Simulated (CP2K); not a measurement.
**[RuNCl4]− (SMILES [N]#[Ru-]([Cl])([Cl])([Cl])[Cl]) at GFN1-xTB**

Aim: the energy difference between two shapes of [RuNCl4]− at GFN1-xTB, from 2 runs. 

Program for the calculation: CP2K 2026.2.

3 further runs of the same task are left out: 1 that didn't finish, 2 set aside as unsound or not needed.

### 1 The structure to begin with

The species is [RuNCl4]− (6 atoms), meant as a singlet with charge -1. As SMILES, `[N]#[Ru-]([Cl])([Cl])([Cl])[Cl]`. The shape comes from GFN2-xTB, which is rough for such elements, and wasn't checked as a minimum.

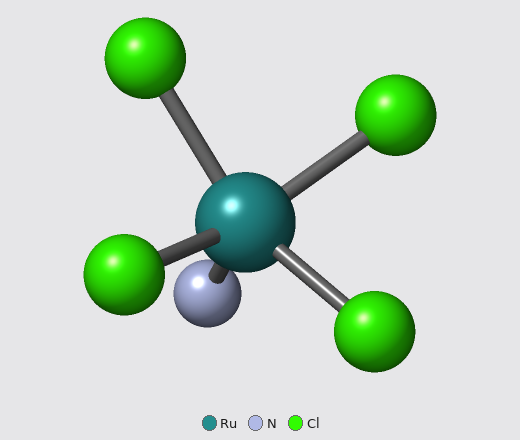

Viewed from a chosen angle; ruthenium teal, nitrogen light blue, chlorine green.

### 2 Energy and gradient at GFN1-xTB

File molecule.xyz:

```xyz
6

Ru     0.000370    -0.000510     0.148450
N      0.004080    -0.006220     1.792000
Cl     2.201760     0.002470    -0.490210
Cl    -0.001950     2.204600    -0.477430
Cl    -2.204090     0.000930    -0.480170
Cl    -0.000180    -2.201280    -0.492650
```

File run.inp:

```
&FORCE_EVAL
   METHOD Quickstep
   &DFT
      CHARGE -1
      &QS
         METHOD XTB
         EPS_DEFAULT 1.0E-10
         &XTB
            GFN_TYPE 1
            CHECK_ATOMIC_CHARGES F
         &END XTB
      &END QS
      &POISSON
         PERIODIC NONE
         POISSON_SOLVER ANALYTIC
      &END POISSON
      &SCF
         SCF_GUESS ATOMIC
         EPS_SCF 1.0E-07
         MAX_SCF 50
         &OT
            MINIMIZER DIIS
            PRECONDITIONER FULL_ALL
         &END OT
         &OUTER_SCF
            EPS_SCF 1.0E-07
            MAX_SCF 5
         &END OUTER_SCF
      &END SCF
      &PRINT
         &MOMENTS
            PERIODIC F
            REFERENCE COM
            MAX_MOMENT 1
         &END MOMENTS
         &MO_CUBES
            NLUMO 5
            NHOMO -1
            WRITE_CUBE F
         &END MO_CUBES
         &HIRSHFELD OFF
         &END HIRSHFELD
      &END PRINT
   &END DFT
   &SUBSYS
      &CELL
         ABC 16.4 16.4 14.3
         PERIODIC NONE
      &END CELL
      &TOPOLOGY
         COORD_FILE_NAME molecule.xyz
         COORD_FILE_FORMAT XYZ
         &CENTER_COORDINATES
         &END CENTER_COORDINATES
      &END TOPOLOGY
   &END SUBSYS
   &PRINT
      &FORCES ON
      &END FORCES
   &END PRINT
&END FORCE_EVAL

&GLOBAL
   PROJECT_NAME run
   RUN_TYPE ENERGY_FORCE
   PRINT_LEVEL MEDIUM
&END GLOBAL
```

On the command line:

```bash
$ OMP_NUM_THREADS=1 cp2k.psmp -i run.inp -o run.out
```

The program printed:

```text
CP2K| version string:                                       CP2K version 2026.2
[...]
 GLOBAL| Method name                                                        CP2K
[...]
 GLOBAL| Run type                                                   ENERGY_FORCE
[...]
                             - Atoms:                                          6
[...]
                             - Spherical basis functions:                     49
[...]
 Number of electrons:                                                         42
[...]
     1 OT DIIS     0.15E+00    0.0     0.18161013       -23.4576982720 -2.35E+01
[...]
    17 OT DIIS     0.15E+00    0.0     0.00000006       -23.8787217895 -4.50E-12
  *** SCF run converged in    17 steps ***
[...]
 TB_DIPOLE| Moment [Debye]          0.00325428      -0.00321954       0.98476354
 TB_DIPOLE| Derivative [a.u.]       0.00000000       0.00000000       0.00000000
[...]
 ENERGY| Total FORCE_EVAL ( QS ) energy [hartree]            -23.878721789499902
 FORCES| Atomic forces [hartree/bohr]
 FORCES|   Atom     x               y               z               |f|
 FORCES|      1 -2.82853684E-05 -7.00804763E-06  4.63293285E-04   4.64208835E-04
 FORCES|      2 -1.21603606E-05  2.20151950E-05 -6.03691690E-03   6.03696929E-03
 FORCES|      3  1.66371063E-03 -3.11023787E-07  1.38763596E-03   2.16644103E-03
 FORCES|      4  6.44952905E-06  1.64900978E-03  1.39757844E-03   2.16159671E-03
 FORCES|      5 -1.62760448E-03 -1.13740381E-05  1.40177247E-03   2.14806699E-03
 FORCES|      6 -2.10994726E-06 -1.65233187E-03  1.38663675E-03   2.15707360E-03
 FORCES| Sum     7.16128240E-17  2.86229374E-17  3.00757683E-16
 FORCES| Total atomic force                                       3.10488088E-16
[...]
```

It took 1.4 s on 1 thread of Intel Xeon 6975P-C (Granite Rapids), shared host; peak memory 0.19 GiB.

### 3 The distorted shape

File molecule.xyz:

```xyz
6

Ru     0.043402     0.000520     0.119239
N      0.046190     0.015197     1.769437
Cl     2.203207    -0.023188    -0.484854
Cl     0.000187     2.221945    -0.503588
Cl    -2.209261    -0.010268    -0.447836
Cl     0.007200    -2.178337    -0.472844
```

File qs.inp:

```
&FORCE_EVAL
  METHOD QS
  &DFT
    CHARGE -1
    MULTIPLICITY 1
    &QS
      METHOD XTB
      EPS_DEFAULT 1.0E-10
      &XTB
        GFN_TYPE 1
        CHECK_ATOMIC_CHARGES F
      &END XTB
    &END QS
    &POISSON
      PERIODIC NONE
      POISSON_SOLVER ANALYTIC
    &END POISSON
    &SCF
      SCF_GUESS ATOMIC
      EPS_SCF 1.0E-07
      MAX_SCF 50
      &OT ON
        MINIMIZER DIIS
        PRECONDITIONER FULL_ALL
      &END OT
      &OUTER_SCF
        EPS_SCF 1.0E-07
        MAX_SCF 5
      &END OUTER_SCF
    &END SCF
    &PRINT
      &MOMENTS
        PERIODIC F
        REFERENCE COM
        MAX_MOMENT 1
      &END MOMENTS
      &MO_CUBES
        NLUMO 5
        NHOMO -1
        WRITE_CUBE F
      &END MO_CUBES
      &HIRSHFELD OFF
      &END HIRSHFELD
    &END PRINT
  &END DFT
  &SUBSYS
    &CELL
      ABC [angstrom] 16.4 16.4 14.3
      PERIODIC NONE
    &END CELL
    &TOPOLOGY
      COORD_FILE_NAME molecule.xyz
      COORD_FILE_FORMAT XYZ
      &CENTER_COORDINATES
      &END CENTER_COORDINATES
    &END TOPOLOGY
  &END SUBSYS
  &PRINT
    &FORCES ON
    &END FORCES
  &END PRINT
&END FORCE_EVAL
&GLOBAL
  PROJECT qs
  RUN_TYPE ENERGY_FORCE
  PRINT_LEVEL MEDIUM
&END GLOBAL
```

On the command line:

```bash
$ OMP_NUM_THREADS=1 cp2k.psmp -i qs.inp -o qs.out
```

The program printed:

```text
CP2K| version string:                                       CP2K version 2026.2
[...]
 GLOBAL| Method name                                                        CP2K
[...]
 GLOBAL| Run type                                                   ENERGY_FORCE
[...]
                             - Atoms:                                          6
[...]
                             - Spherical basis functions:                     49
[...]
 Number of electrons:                                                         42
[...]
     1 OT DIIS     0.15E+00    0.0     0.18303528       -23.4493358142 -2.34E+01
[...]
     8 OT DIIS     0.15E+00    0.0     0.00000009       -23.8778979433 -1.10E-11
  *** SCF run converged in     8 steps ***
[...]
 TB_DIPOLE| Moment [Debye]          0.49283331      -0.28541312       0.86071631
 TB_DIPOLE| Derivative [a.u.]       0.00000000       0.00000000       0.00000000
[...]
 ENERGY| Total FORCE_EVAL ( QS ) energy [hartree]            -23.877897943268472
 FORCES| Atomic forces [hartree/bohr]
 FORCES|   Atom     x               y               z               |f|
 FORCES|      1 -1.76769519E-02  7.55832409E-03  1.50168287E-02   2.43948363E-02
 FORCES|      2  8.29231698E-04 -1.43397784E-04 -1.43124956E-02   1.43372145E-02
 FORCES|      3  1.14772244E-02  1.06142671E-03 -2.37152717E-03   1.17676441E-02
 FORCES|      4  1.80153256E-03 -7.62013382E-04  1.03015441E-03   2.21074695E-03
 FORCES|      5  2.53716661E-03  5.13316016E-04  1.58230952E-03   3.03387725E-03
 FORCES|      6  1.03179664E-03 -8.22765565E-03 -9.45269827E-04   8.34580474E-03
 FORCES| Sum     6.74373751E-17  1.21430643E-17 -3.83807569E-17
 FORCES| Total atomic force                                       7.85387553E-17
[...]
```

Run time: 1.4 s. Hardware: 1 thread of Intel Xeon 6975P-C (Granite Rapids), shared host; peak memory 0.19 GiB.

### 4 Outcome

At GFN1-xTB:

```
                                 quantity          value
                first shape: total energy   -23.87872 Eh
                 first shape: HOMO energy       -7.97 eV
           first shape: dispersion energy  -12.54 kJ/mol
    first shape: largest force on an atom     0.310 eV/Å
            distorted shape: total energy   -23.87790 Eh
             distorted shape: HOMO energy       -7.93 eV
       distorted shape: dispersion energy  -12.55 kJ/mol
distorted shape: largest force on an atom     1.254 eV/Å
   energy change with the atoms displaced       0.022 eV
```

In words: With the atoms displaced the energy rises by 0.02 eV (0.5 kcal/mol). The first shape isn't relaxed at this level, so the change isn't measured from a minimum. The largest force (first shape) is 0.31 eV/Å: the shape isn't a stationary point for this species at this level.
